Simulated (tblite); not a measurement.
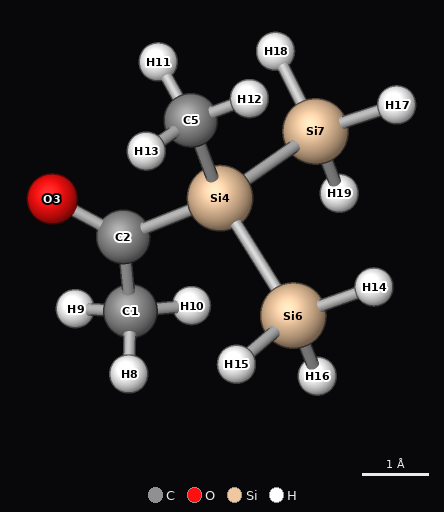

C3H12OSi3, before the relaxation. Style: ball-and-stick. Shown from a free direction.

Computed with GFN2-xTB geometry optimisation, gas phase (tblite).

```xyz
19

C     2.3364   -0.2548   -0.9489
C     1.5643   -0.3854    0.3293
O     2.1045   -0.7241    1.3981
Si   -0.2583    0.0013    0.4158
C    -0.9202    0.0783    2.1563
Si   -0.6786    1.9633   -0.6547
Si   -1.3794   -1.6073   -0.7557
H     2.5891    0.8018   -1.1142
H     3.2573   -0.8370   -0.8812
H     1.7464   -0.6391   -1.7874
H    -0.7728   -0.8683    2.6767
H    -1.9952    0.2969    2.1643
H    -0.4196    0.8618    2.7378
H    -2.1282    2.2413   -0.6871
H     0.0103    3.0955    0.0374
H    -0.1683    1.8881   -2.0339
H    -2.8297   -1.2898   -0.7945
H    -1.2065   -2.9524   -0.1286
H    -0.8612   -1.6607   -2.1371
```

**What does the optimiser find from here?**

The largest move after the best rigid fit is that of H14, 0.34 Å. By element the largest moves are H 0.34 Å, Si 0.20 Å, O 0.11 Å, C 0.07 Å. Among the contacts that change: C2–Si4 1.865 → 1.937 Å, Si4–Si6 2.274 → 2.336 Å, Si4–Si7 2.284 → 2.337 Å, Si4–C5 1.864 → 1.911 Å. Among the angles between lasting bonds that change: Si6–Si4–Si7 106.0° → 118.3°, C2–Si4–C5 113.5° → 104.6°, O3–C2–Si4 116.2° → 120.8°. After 69 geometry steps the energy has fallen by 0.296 eV.

The structure at the end:

```xyz
19

C     2.2925   -0.2654   -0.9189
C     1.5124   -0.4107    0.3641
O     2.0277   -0.8039    1.3865
Si   -0.3728    0.0311    0.3091
C    -0.9090    0.0832    2.1429
Si   -0.6016    2.1517   -0.6432
Si   -1.3942   -1.7802   -0.7581
H     2.3726    0.7944   -1.1547
H     3.2898   -0.6895   -0.8218
H     1.7580   -0.7509   -1.7321
H    -0.6733   -0.8517    2.6446
H    -1.9786    0.2536    2.2389
H    -0.3973    0.8752    2.6842
H    -2.0082    2.5590   -0.6924
H     0.1167    3.2195    0.0609
H    -0.1130    2.1792   -2.0268
H    -2.8455   -1.5917   -0.8400
H    -1.1722   -3.0760   -0.1116
H    -0.9137   -1.9175   -2.1390
```

After the run, drawn alike:

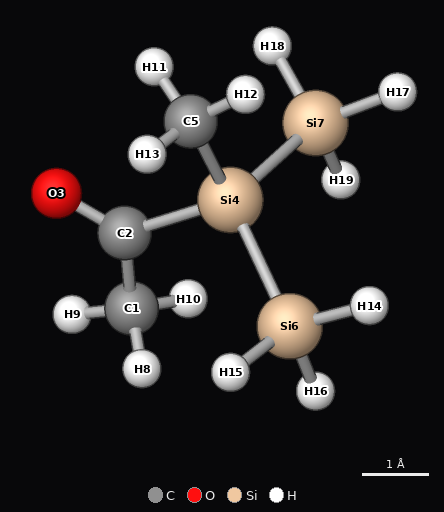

Run time: the GFN2-xTB geometry optimisation behind this (19 atoms in its input) needed 0.65 s on one thread of Arm Neoverse V1, with a peak memory of 0.18 GiB. The host was shared with other jobs.
